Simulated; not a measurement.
# Calculations on AlH3SeO2 and related structures

**1. Relaxation**

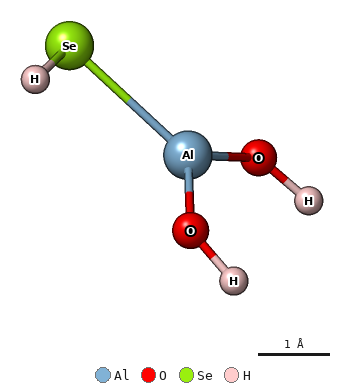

Starting structure of AlH3SeO2. Style: ball-and-stick. Shown from a free direction.

It is one of the separated products of a reaction.

These are results of RKS PBE0-D4/def2-TZVP, not measurements.

Input
```yaml
crystal:
  periodic: [false, false, false]
  atoms:
    - {symbol: Al, position_ang: [-0.156478, 0.504885, 0.184725]}
    - {symbol: O, position_ang: [-0.137133, 1.382134, -1.259586]}
    - {symbol: O, position_ang: [-1.333593, -0.614886, 0.657300]}
    - {symbol: Se, position_ang: [1.489733, 1.038364, 1.703576]}
    - {symbol: H, position_ang: [-0.771528, 1.312355, -1.969105]}
    - {symbol: H, position_ang: [-2.091438, -0.874028, 0.137595]}
    - {symbol: H, position_ang: [0.930389, 0.065156, 2.652108]}
basis:
  gaussian: {orbitals: def2-TZVP}
hamiltonian: {xc: pbe0, dispersion: d4}
relax: {f_tol: 0.005, max_steps: 200}
```

Command:
```bash
dft run in.yaml --threads 4 --pin off --events-out ev --progress --plain --max-ram 9574MiB
```

Q: Predict the outcome.

A: The atom that moves furthest after the best rigid fit is Al1 (0.051 Å). By element the largest moves are Al 0.051 Å, H 0.021 Å, Se 0.017 Å, O 0.011 Å. Over 7 geometry steps the energy falls by 0.13 kcal/mol. Largest force component: 0.15 eV/Å at the start, 0.0044 eV/Å at the end.

Final geometry:

```xyz
7

Al   -0.1819    0.5426    0.2070
O    -0.1418    1.3816   -1.2568
O    -1.3372   -0.6050    0.6580
Se    1.5001    1.0265    1.6985
H    -0.7640    1.2942   -1.9752
H    -2.0794   -0.8846    0.1263
H     0.9341    0.0587    2.6488
```

After the run, drawn alike:

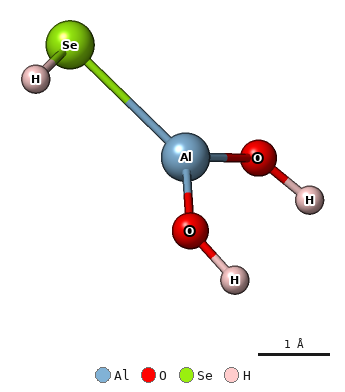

**2. Relaxation**

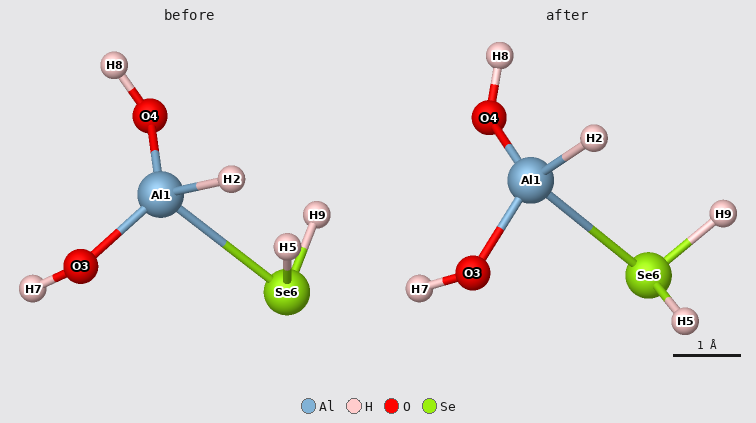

The structure of AlH5SeO2 (started from a transition state, displaced along its imaginary mode) before (left) and after (right) a relaxation, at one scale.

Style: ball-and-stick. Shown from a free direction.

The calculation used RKS PBE0-D4/def2-TZVP.

Input
```yaml
crystal:
  periodic: [false, false, false]
  atoms:
    - {symbol: Al, position_ang: [-0.239651, -0.130059, -0.491879]}
    - {symbol: H, position_ang: [0.769196, -1.275023, -0.859530]}
    - {symbol: O, position_ang: [-0.250722, 1.091951, -1.684910]}
    - {symbol: O, position_ang: [-1.513529, -0.486498, 0.614194]}
    - {symbol: H, position_ang: [1.639434, -0.464164, 0.336102]}
    - {symbol: Se, position_ang: [1.653212, 0.537883, 1.226796]}
    - {symbol: H, position_ang: [-0.739614, 1.908021, -1.666941]}
    - {symbol: H, position_ang: [-2.308115, -0.895704, 0.276544]}
    - {symbol: H, position_ang: [0.989890, -0.286206, 2.249525]}
basis:
  gaussian: {orbitals: def2-TZVP}
hamiltonian: {xc: pbe0, dispersion: d4}
relax: {f_tol: 0.005, max_steps: 200}
```

Launched with:
```bash
dft run in.yaml --threads 4 --pin off --events-out ev --progress --plain --max-ram 9574MiB
```

Describe what moved and what it gained.

Answer. The atom that moves furthest after the best rigid fit is H5 (1.20 Å). By element the largest moves are H 1.20 Å, O 0.59 Å, Se 0.46 Å, Al 0.26 Å. Some distances before and after: H5–Se6 1.341 → 1.468 Å, Al1–Se6 2.643 → 2.719 Å, Al1–H2 1.570 → 1.584 Å, Al1–O4 1.724 → 1.713 Å. Bond angles that change, for instance: Al1–Se6–H5 51.1° → 94.1°, H2–Al1–Se6 82.9° → 100.6°, O3–Al1–Se6 106.1° → 92.2°. Among other motions, groups turn about Al1–O4 by about 75°, Al1–Se6 by about 50°, Al1–O3 by about 20°. After 28 accepted moves (31 points after the start) the energy has fallen by 72.8 kJ/mol. The largest force component goes from 3.6 to 0.004 eV/Å. The line search rejected the trial steps at points 15, 18, 22 of the run, counted from 0. The run took 77 s on 4 threads of Arm Neoverse V2, with other jobs on the host.

**3. Reaction**

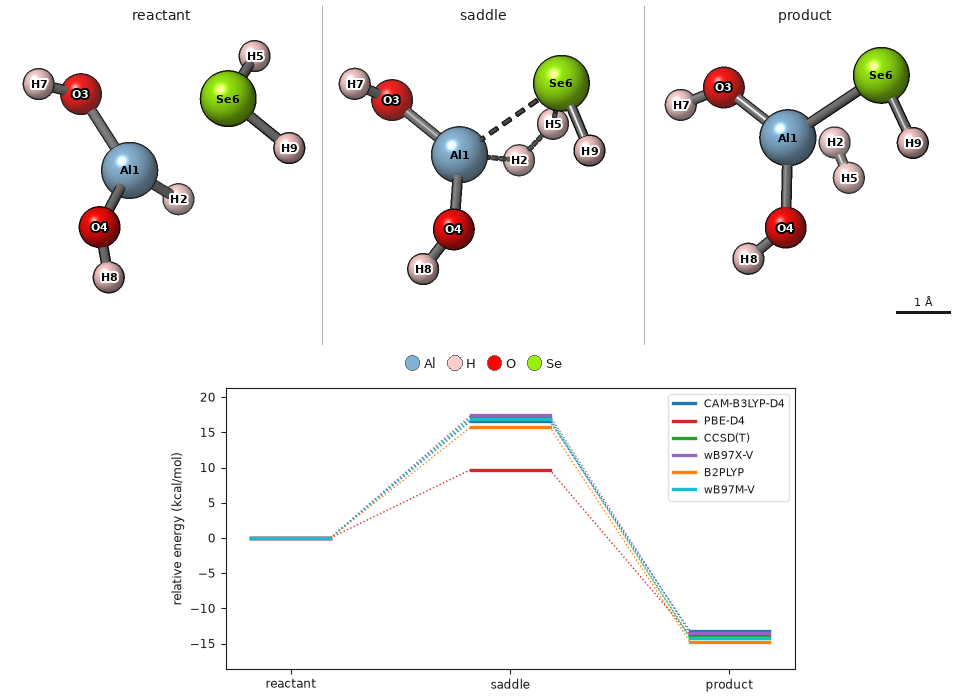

A reaction step of AlH$_{5}$SeO$_{2}$, with its energy diagram. Style: ball-and-stick. Shown at a tilt. Dashed sticks mark bonds that form or break.

Stationary points at PBE0-D4/def2-TZVP, single-point energies with CAM-B3LYP-D4, PBE-D4, CCSD(T), wB97X-V, B2PLYP, wB97M-V (def2-TZVPP where no basis is named). The energies are electronic, without zero-point or thermal terms, and both ends are the minima reached downhill from the saddle, with any fragments still in contact.

### Describe the step and its energetics.

Counted by bonded pieces, the reactant holds AlH₃O₂ + H₂Se and the product holds AlH₃SeO₂ + H₂. From the reactant over the saddle to the product, bonds form: Al1–Se6 (2.72 → 2.55 → 2.30 Å), H2–H5 (3.39 → 1.23 → 0.75 Å). Bonds break: Al1–H2 (1.58 → 1.68 → 2.60 Å), H5–Se6 (1.47 → 1.68 → 3.74 Å). The saddle has one imaginary mode, 845i cm⁻¹. With CAM-B3LYP-D4 the barrier is 16.6 kcal/mol from the reactant and 29.8 kcal/mol from the product, and the product lies 13.2 kcal/mol below the reactant.

| level | barrier from the reactant (kcal/mol) | barrier from the product (kcal/mol) | the product less the reactant (kcal/mol) |
| --- | --- | --- | --- |
| CAM-B3LYP-D4 | 16.6 | 29.8 | −13.2 |
| PBE-D4 | 9.7 | 23.4 | −13.7 |
| CCSD(T) | 17.1 | 31.2 | −14.1 |
| wB97X-V | 17.4 | 30.9 | −13.5 |
| B2PLYP | 15.8 | 30.5 | −14.8 |
| wB97M-V | 16.8 | 31.1 | −14.3 |
